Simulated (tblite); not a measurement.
## Geometry relaxation of C$_{7}$H$_{10}$F$_{2}$

- system: C$_{7}$H$_{10}$F$_{2}$
- method: GFN2-xTB geometry optimisation, gas phase (tblite 0.8.0)

It belongs to a series of runs on one base structure; here: constitutional isomer.

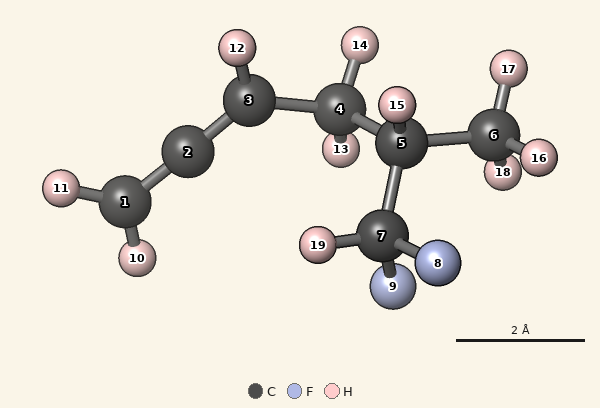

*The structure as given in the input (ball-and-stick view, seen at a tilt; atoms are numbered from 1 in the order of the input).*

Input file
```
{"job": {"kind": "relax", "xc": "GFN2-xTB", "basis": "xTB"}, "charge": 0, "multiplicity": 1}
C      3.381300     0.652200     0.381300
C      2.301000    -0.039100     0.609700
C      1.241600    -0.743900     0.855500
C      0.134300    -0.973400    -0.153600
C     -1.134800    -0.169400     0.160900
C     -2.280900    -0.641400    -0.753900
C     -0.899700     1.332400    -0.036400
F     -2.036700     2.011100     0.258800
F     -0.599400     1.599100    -1.327200
H      3.477900     1.197300    -0.545300
H      4.176900     0.695200     1.102800
H      1.110900    -1.195100     1.835800
H      0.485500    -0.767700    -1.151800
H     -0.098100    -2.052900    -0.122200
H     -1.448700    -0.331500     1.193800
H     -3.200300    -0.088000    -0.526200
H     -2.481100    -1.701100    -0.588300
H     -2.033600    -0.504400    -1.809700
H     -0.105800     1.730000     0.608600
```

The first line tells a small driver script what to run in tblite; the rest is the geometry in Å.

Launched with:
```bash
OMP_NUM_THREADS=1 python <driver script> task.json out
```

What the program printed
```
step      E/eV     max force
  0    -800.24213    1.910
  1    -800.38389    1.445
  2    -800.63926    1.909
  3    -800.99639    2.890
  4    -801.32734    2.621
  5    -801.64025    1.628
  6    -801.88614    1.584
  7    -802.04400    1.544
  8    -802.23395    0.946
  9    -802.29195    0.545
 10    -802.32632    0.619
 11    -802.35629    0.687
 12    -802.38225    0.444
 13    -802.39666    0.301
 14    -802.41262    0.280
 15    -802.42370    0.331
 16    -802.44447    0.374
 17    -802.45858    0.300
 18    -802.46888    0.225
 19    -802.47492    0.231
 20    -802.48119    0.207
 21    -802.48687    0.185
 22    -802.49187    0.156
 23    -802.49650    0.158
 24    -802.50059    0.123
 25    -802.50362    0.116
 26    -802.50579    0.123
 27    -802.50752    0.126
 28    -802.50912    0.091
 29    -802.51063    0.092
 30    -802.51201    0.102
 31    -802.51342    0.113
 32    -802.51494    0.105
 33    -802.51614    0.089
 34    -802.51720    0.085
 35    -802.51812    0.074
 36    -802.51892    0.070
 37    -802.51958    0.068
 38    -802.52011    0.059
 39    -802.52057    0.057
 40    -802.52099    0.049
 41    -802.52136    0.041
 42    -802.52162    0.041
 43    -802.52183    0.039
 44    -802.52203    0.037
 45    -802.52225    0.034
 46    -802.52244    0.038
 47    -802.52258    0.033
 48    -802.52267    0.023
 49    -802.52278    0.025
 50    -802.52290    0.027
 51    -802.52300    0.017
 52    -802.52305    0.014
 53    -802.52307    0.012
 54    -802.52310    0.010
```

Trajectory as extended XYZ (Å, eV, eV/Å), 6 of the 55 frames kept, from step=0 to step=54
```
19
Properties=species:S:1:pos:R:3:forces:R:3 step=0 energy=-800.24213
C     3.3813    0.6522    0.3813    0.3320   0.3290  -0.2270
C     2.3010   -0.0391    0.6097    0.6460   0.2590  -0.0460
C     1.2416   -0.7439    0.8555   -1.2530  -0.5260   0.2060
C     0.1343   -0.9734   -0.1536    0.6740  -1.7670   0.2690
C    -1.1348   -0.1694    0.1609   -0.1210  -0.2160  -0.3690
C    -2.2809   -0.6414   -0.7539   -0.1160   0.0250   0.0510
C    -0.8997    1.3324   -0.0364   -0.1590  -0.5110   0.1880
F    -2.0367    2.0111    0.2588   -0.0030   0.1630  -0.0830
F    -0.5994    1.5991   -1.3272    0.0130   0.1680   0.0090
H     3.4779    1.1973   -0.5453   -0.4120   1.1670   0.7260
H     4.1769    0.6952    1.1028    0.7140  -1.0260  -0.6980
H     1.1109   -1.1951    1.8358   -0.6970   1.1540   0.2720
H     0.4855   -0.7677   -1.1518    0.0780   0.2960  -0.3650
H    -0.0981   -2.0529   -0.1222   -0.3380   0.2480  -0.1140
H    -1.4487   -0.3315    1.1938    0.1330   0.0890   0.1180
H    -3.2003   -0.0880   -0.5262    0.2920  -0.0810  -0.0990
H    -2.4811   -1.7011   -0.5883    0.0650   0.1160   0.0110
H    -2.0336   -0.5044   -1.8097    0.0040   0.0670   0.2210
H    -0.1058    1.7300    0.6086    0.1480   0.0470  -0.0700
19
Properties=species:S:1:pos:R:3:forces:R:3 step=11 energy=-802.35629
C     3.3729    0.6121    0.3892    0.3000   0.1860  -0.1030
C     2.2909   -0.0544    0.6145   -0.0040  -0.0230   0.0080
C     1.1528   -0.6207    0.8687    0.2250   0.1950   0.2670
C     0.1651   -1.0640   -0.1516   -0.2400   0.5280  -0.2350
C    -1.1068   -0.2511    0.1241   -0.0250   0.2340   0.0820
C    -2.2700   -0.6693   -0.7589    0.0550  -0.0160   0.0060
C    -0.8596    1.2528   -0.0494   -0.0110   0.0230   0.0140
F    -1.9953    1.9322    0.2710    0.1340   0.0670  -0.0510
F    -0.5701    1.5820   -1.3361   -0.0610  -0.0830   0.1720
H     3.2901    1.6666    0.1341    0.1850  -0.2220   0.1180
H     4.3691    0.1852    0.4287   -0.2470   0.0840  -0.0920
H     0.7740   -0.5591    1.8818    0.0850  -0.2920   0.1290
H     0.5450   -0.8710   -1.1511    0.0360   0.1760  -0.1720
H    -0.1042   -2.1048   -0.1274    0.0610  -0.5790   0.3650
H    -1.3669   -0.3732    1.1875   -0.1020  -0.0450  -0.1810
H    -3.1455   -0.0823   -0.5113   -0.1590   0.0500  -0.0510
H    -2.4946   -1.7162   -0.6091   -0.0690  -0.1920   0.0090
H    -2.0091   -0.5092   -1.7985   -0.0490   0.0180  -0.1500
H    -0.0475    1.6537    0.5864   -0.1150  -0.1080  -0.1340
19
Properties=species:S:1:pos:R:3:forces:R:3 step=22 energy=-802.49187
C     3.4178    0.6271    0.3774    0.0010   0.0250  -0.0170
C     2.3126    0.0109    0.6434   -0.0330  -0.0320  -0.0250
C     1.1782   -0.5588    0.9052   -0.0720  -0.0570  -0.0130
C     0.1595   -0.9974   -0.1106   -0.0810  -0.0770  -0.0370
C    -1.1593   -0.2427    0.1206   -0.0820   0.0620  -0.0490
C    -2.2992   -0.6849   -0.7957   -0.0470  -0.0510  -0.0250
C    -0.8904    1.2491   -0.0580   -0.0100   0.1170  -0.0080
F    -1.9720    2.0032    0.2572   -0.1370  -0.0350   0.0660
F    -0.5967    1.5616   -1.3430    0.0140  -0.0780  -0.1000
H     3.4223    1.7002    0.2640    0.1020   0.0140   0.0320
H     4.3618    0.1188    0.2601   -0.0590   0.0040  -0.0360
H     0.8702   -0.7219    1.9297    0.0900   0.0050   0.1010
H     0.5098   -0.8209   -1.1272    0.0670   0.0600  -0.0060
H    -0.0173   -2.0694    0.0052   -0.0610  -0.0130  -0.0080
H    -1.4734   -0.3847    1.1613    0.0140   0.0510  -0.0030
H    -3.1995   -0.1138   -0.5728    0.0570   0.0190   0.0180
H    -2.5217   -1.7360   -0.6397    0.0310  -0.0730   0.0020
H    -2.0569   -0.5331   -1.8452    0.1150   0.0180   0.0390
H    -0.0554    1.6020    0.5609    0.0910   0.0400   0.0710
19
Properties=species:S:1:pos:R:3:forces:R:3 step=32 energy=-802.51494
C     3.4106    0.6305    0.3652   -0.0190  -0.0290   0.0270
C     2.2924    0.0351    0.6267   -0.0120  -0.0140   0.0750
C     1.1824   -0.5705    0.9202   -0.0230  -0.0360   0.0040
C     0.1434   -0.9871   -0.0864    0.0460   0.0050  -0.0150
C    -1.1727   -0.2268    0.1305    0.0280  -0.0340   0.0130
C    -2.2859   -0.6948   -0.8027   -0.0020  -0.0130  -0.0050
C    -0.9097    1.2614   -0.0669   -0.0180   0.0640   0.0170
F    -1.9991    2.0011    0.2558   -0.0980   0.0380  -0.0050
F    -0.6279    1.5532   -1.3601   -0.0120  -0.0050  -0.0210
H     3.4913    1.7054    0.3307   -0.0110  -0.0090  -0.0260
H     4.3152    0.0736    0.1829    0.0250   0.0070  -0.0370
H     0.9474   -0.7790    1.9584    0.0050  -0.0180  -0.0380
H     0.5148   -0.7881   -1.0932   -0.0280  -0.0330  -0.0190
H    -0.0517   -2.0590    0.0096    0.0210   0.0420   0.0000
H    -1.4949   -0.3523    1.1695   -0.0100   0.0170   0.0290
H    -3.1945   -0.1311   -0.6041   -0.0090   0.0100  -0.0130
H    -2.4946   -1.7500   -0.6481    0.0260  -0.0140  -0.0010
H    -2.0027   -0.5391   -1.8410    0.0200  -0.0150  -0.0020
H    -0.0736    1.6267    0.5455    0.0710   0.0370   0.0180
19
Properties=species:S:1:pos:R:3:forces:R:3 step=43 energy=-802.52183
C     3.4085    0.6176    0.3630   -0.0150  -0.0150  -0.0100
C     2.2961    0.0234    0.6510   -0.0070  -0.0110   0.0030
C     1.1862   -0.5864    0.9333    0.0020  -0.0180   0.0040
C     0.1445   -0.9742   -0.0799   -0.0050   0.0070   0.0090
C    -1.1686   -0.2100    0.1416    0.0020   0.0160  -0.0060
C    -2.2657   -0.6983   -0.8016    0.0050   0.0000   0.0040
C    -0.9269    1.2837   -0.0683   -0.0050  -0.0010   0.0130
F    -2.0319    2.0051    0.2524   -0.0050  -0.0020  -0.0250
F    -0.6580    1.5630   -1.3680   -0.0150   0.0180   0.0270
H     3.4941    1.6923    0.3414   -0.0080  -0.0030   0.0010
H     4.3023    0.0604    0.1328    0.0180   0.0050  -0.0020
H     0.9541   -0.8360    1.9619    0.0080   0.0060  -0.0030
H     0.5075   -0.7817   -1.0910    0.0230   0.0250   0.0200
H    -0.0619   -2.0433    0.0115    0.0060  -0.0040   0.0030
H    -1.4940   -0.3297    1.1815    0.0060   0.0030  -0.0200
H    -3.1850   -0.1434   -0.6287    0.0040  -0.0020  -0.0090
H    -2.4599   -1.7553   -0.6403   -0.0040  -0.0020   0.0080
H    -1.9589   -0.5524   -1.8348   -0.0180  -0.0070  -0.0040
H    -0.0924    1.6748    0.5347    0.0090  -0.0150  -0.0140
19
Properties=species:S:1:pos:R:3:forces:R:3 step=54 energy=-802.52310
C     3.4074    0.6075    0.3584    0.0010   0.0010  -0.0020
C     2.3015    0.0079    0.6590    0.0020   0.0070   0.0050
C     1.1875   -0.5927    0.9445   -0.0010  -0.0010  -0.0070
C     0.1479   -0.9669   -0.0758   -0.0070  -0.0010  -0.0040
C    -1.1674   -0.2040    0.1385   -0.0040  -0.0020  -0.0020
C    -2.2629   -0.7013   -0.8025    0.0010  -0.0020  -0.0010
C    -0.9328    1.2902   -0.0708    0.0020  -0.0020   0.0030
F    -2.0413    2.0058    0.2503    0.0020   0.0000   0.0000
F    -0.6669    1.5770   -1.3689   -0.0020  -0.0060   0.0000
H     3.4832    1.6832    0.3426    0.0010   0.0000  -0.0010
H     4.3051    0.0612    0.1168   -0.0020  -0.0050   0.0000
H     0.9581   -0.8479    1.9716   -0.0080   0.0000   0.0050
H     0.5228   -0.7644   -1.0805    0.0010   0.0090   0.0030
H    -0.0609   -2.0366    0.0046    0.0040  -0.0010  -0.0060
H    -1.4951   -0.3221    1.1775    0.0020   0.0000  -0.0010
H    -3.1831   -0.1455   -0.6363    0.0080  -0.0030   0.0000
H    -2.4564   -1.7569   -0.6303   -0.0060   0.0040   0.0040
H    -1.9587   -0.5659   -1.8380    0.0020  -0.0030   0.0030
H    -0.0980    1.6807    0.5317    0.0040   0.0050   0.0010
```

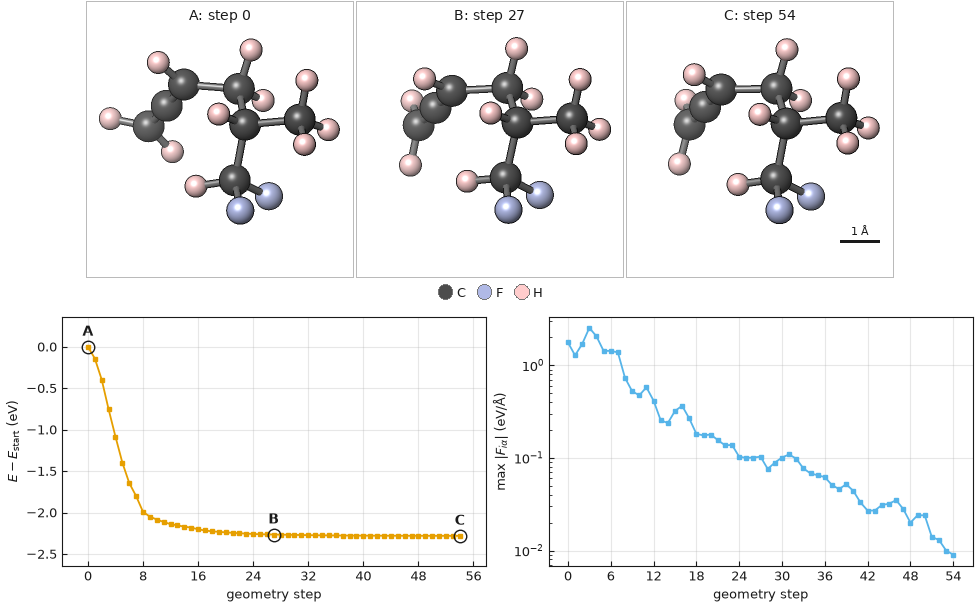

*Frames of the relaxation (ball-and-stick view, seen at a tilt) above the curves, on which the letters mark them (steps are counted from 0).*

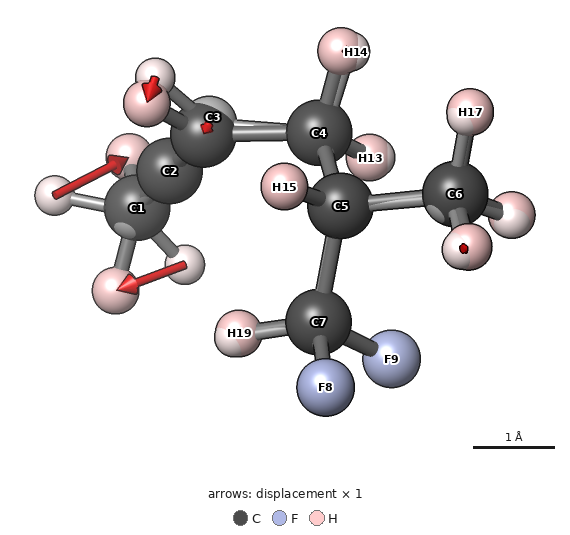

*Start (faint) and end (solid) with the displacements as red arrows, at true length (ball-and-stick view, seen at a tilt). The two geometries are laid on each other by the best rigid fit.*

Over 54 geometry steps the energy falls by 2.281 eV. The largest force component goes from 1.8 to 0.009 eV/Å. H11 moves most after the best rigid fit: 1.20 Å. By element the largest moves are H 1.20 Å, C 0.17 Å, F 0.08 Å. Among the contacts that change: C4–H13 1.078 → 1.091 Å, C5–C6 1.541 → 1.527 Å, C4–H14 1.105 → 1.093 Å, C3–C4 1.516 → 1.504 Å. Among the angles that change: H10–C1–H11 119.3° → 116.3°, C3–C4–H14 106.4° → 109.0°, C2–C1–H10 119.5° → 121.7°. (Atoms are counted from 1 in the order of the input.)

Summary

```json
{"quantity": "outcome", "value": "converged"}
{"quantity": "total energy", "value": "−802.5231 eV"}
{"quantity": "hardware", "value": "1 CPU thread, shared host"}
{"quantity": "wall time", "value": "0.64 s"}
{"quantity": "peak memory", "value": "0.18 GiB"}
```

Hardware used: one thread of Arm Neoverse N1. The machine was shared with other jobs.
